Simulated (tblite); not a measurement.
## C4H10GaN: frequency calculation

The run: frequency calculation of C4H10GaN, SMILES [GaH2][N]1CCCC1. Method and program: GFN2-xTB harmonic vibrations, gas phase (tblite 0.8.0).

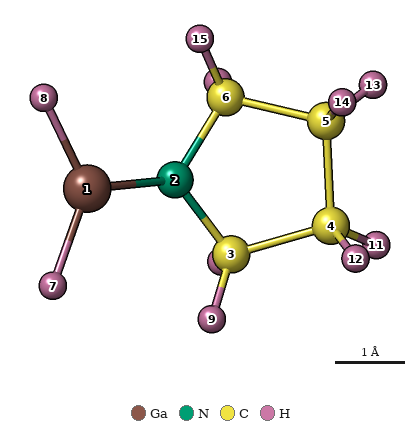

**Figure 1.** The structure as given in the input (ball-and-stick view, seen at a tilt; atoms are numbered from 1 in the order of the input). Sticks mark near contacts. Bond lengths as drawn: C–C 1.54 Å, C–H 1.09 to 1.10 Å, C–N 1.45 Å, Ga–H 1.55 Å and Ga–N 1.82 Å.

### Input file
```
{"job": {"kind": "ir", "xc": "GFN2-xTB", "basis": "xTB"}, "charge": 0, "multiplicity": 1}
Ga     2.444858     0.499937     0.046677
N      0.815525    -0.274026    -0.188452
C     -0.150654     0.058075    -1.220893
C     -1.415923     0.504952    -0.461937
C     -1.252079    -0.101724     0.944932
C      0.037696    -0.932443     0.845376
H      3.013202     1.370028    -1.108236
H      3.242638     0.105234     1.319085
H      0.250268     0.832681    -1.884208
H     -0.375695    -0.833387    -1.823886
H     -2.316551     0.145298    -0.957143
H     -1.466515     1.592293    -0.406928
H     -2.103457    -0.715954     1.232557
H     -1.128916     0.687833     1.687167
H      0.602278    -0.969677     1.783614
H     -0.204274    -1.960176     0.539911
```

The first line tells a small driver script what to run in tblite; the rest is the geometry in Å.

Launched with:
```bash
OMP_NUM_THREADS=1 python <driver script> task.json out
```

### What the program printed
```
mode    cm-1     km/mol
  1      43.8      0.07
  2      67.9      1.61
  3     119.5      0.03
  4     207.3      0.02
  5     287.5     10.78
  6     370.8     48.19
  7     400.3    137.28
  8     422.7    113.21
  9     634.4      1.74
 10     665.4    305.67
 11     676.6      0.25
 12     827.0      2.19
 13     871.5      1.11
 14     948.7      9.14
 15     970.0     16.52
 16     985.1      0.45
 17    1010.2     33.57
 18    1089.0      1.41
 19    1092.8      6.64
 20    1143.3     47.72
 21    1171.2      6.33
 22    1172.5      1.70
 23    1213.2      4.07
 24    1235.4     11.18
 25    1284.6      2.31
 26    1288.1      0.75
 27    1304.3      1.87
 28    1305.7     22.61
 29    1465.8      0.10
 30    1473.0      0.26
 31    1479.0      0.30
 32    1498.4      0.69
 33    1669.6    126.03
 34    1710.3    717.46
 35    2855.5     41.39
 36    2862.1    113.09
 37    2909.0     28.64
 38    2911.2     52.72
 39    2978.9      8.50
 40    2996.9     73.70
 41    3004.6     27.13
 42    3013.5     59.55
```

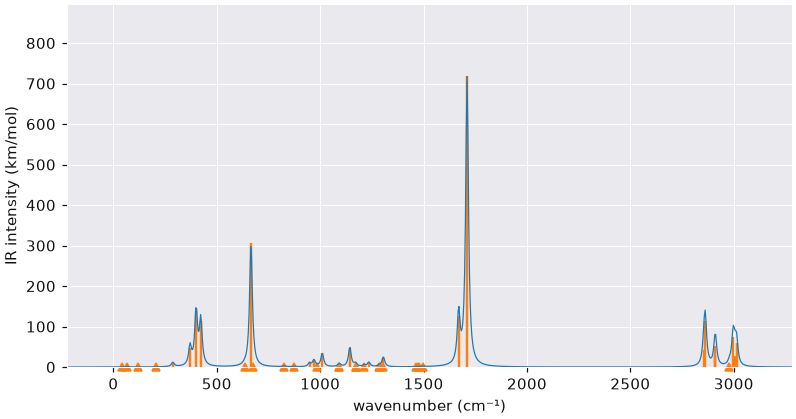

**Figure 2.** Harmonic infrared spectrum, unscaled: sticks (degenerate modes added up, dark ones marked on the axis) with a Lorentzian envelope of 16 cm⁻¹ full width, scaled to the tallest stick. 42 modes from 44 to 3014 cm⁻¹, none imaginary. The strongest line is at 1710 cm⁻¹ (717 km/mol).

### Results in brief

```csv
quantity,value
outcome,converged
total energy,−483.6201 eV
zero-point energy,79.5360 kcal/mol
hardware,"1 CPU thread, shared host"
wall time,1.3 s
peak memory,0.18 GiB
```

Hardware: one thread of Intel Xeon at 2.5 GHz. The machine was shared with other jobs.
